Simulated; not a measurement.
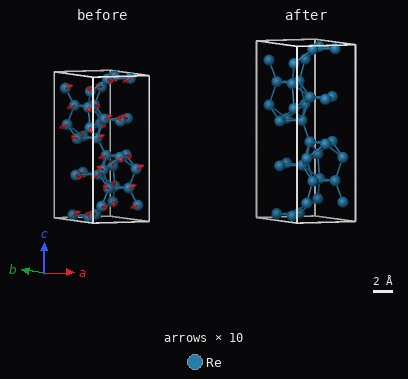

The structure of crystalline Re (built on the alpha-boron_166 type) (coarse preliminary run) before (left) and after (right) a relaxation, at one scale. The red arrows give the displacements (the part carried along by the change of the cell is left out), 10 times their true length.

Style: ball-and-stick. Shown: the conventional cell (3 times the calculation's cell), from a free direction. Lengths and directions refer to the drawn axes.

Case: alpha-boron type (R-3m, No. 166).

These are results of DFT PBE, scalar-relativistic, plane waves, PAW, not measurements.

Input
```yaml
crystal:
  lattice:
    - [3.1754610701, 1.8333533036, 5.4154381741]
    - [-3.1754610701, 1.8333533036, 5.4154381741]
    - [0.0, -3.6667066072, 5.4154381741]
  atoms:
    - { symbol: Re, position: [0.01019, 0.65361, 0.01019] }
    - { symbol: Re, position: [0.01019, 0.01019, 0.65361] }
    - { symbol: Re, position: [0.65361, 0.01019, 0.01019] }
    - { symbol: Re, position: [0.98981, 0.34639, 0.98981] }
    - { symbol: Re, position: [0.34639, 0.98981, 0.98981] }
    - { symbol: Re, position: [0.98981, 0.98981, 0.34639] }
    - { symbol: Re, position: [0.22118, 0.6306, 0.22118] }
    - { symbol: Re, position: [0.22118, 0.22118, 0.6306] }
    - { symbol: Re, position: [0.6306, 0.22118, 0.22118] }
    - { symbol: Re, position: [0.77882, 0.3694, 0.77882] }
    - { symbol: Re, position: [0.3694, 0.77882, 0.77882] }
    - { symbol: Re, position: [0.77882, 0.77882, 0.3694] }
basis:
  ecutwfc: 420
kpoints:
  mp_grid: { grid: [3, 3, 3] }
hamiltonian:
  xc: pbe
scf:
  occupations: { method: gaussian, width: 0.1 }
  lower_state_search: "off"
output:
  forces: true
  stress: true
  eigenvalues: true
relax:
  adjacent_minimum: "off"
  f_tol: 0.04
  max_steps: 70
  cell: { stress_tol: 0.4 }
```

### Summarise the run.

After 7 accepted moves (9 points after the start) the energy has fallen by 1939 meV per atom. Largest force component: 11 eV/Å at the start, 0.02 eV/Å at the end. The pressure goes from 124.55 to 0.02 GPa. At 2 points the geometry stayed and the basis and grid were re-selected for the new cell (energy shift of 17.5 meV per atom at most each time). The largest moves relative to the cell, 0.11 Å, are those of Re7, Re8, Re9, Re10, Re11 and Re12. Re7 goes along [3 −3 1]. The volume changes by +31.6 %, with a = b 6.351 → 6.620 Å (+4.2 %), c 16.246 → 19.677 Å (+21.1 %). Some distances before and after: Re1–Re7 2.325 → 2.774 Å, Re1–Re4 2.158 → 2.529 Å, Re7–Re11 2.305 → 2.579 Å, Re1–Re2 2.265 → 2.525 Å. Bond angles that change, for instance: Re4–Re1–Re7 129.2° → 140.1°, Re2–Re1–Re4 115.0° → 108.1°, Re4–Re1–Re11 124.0° → 127.3°. The space group stays R-3m (No. 166).

Timing: the PBE cell relaxation behind this (12 atoms in its input) took 20 s (wall time) on 4 threads (processor not recorded). The program was a development build.
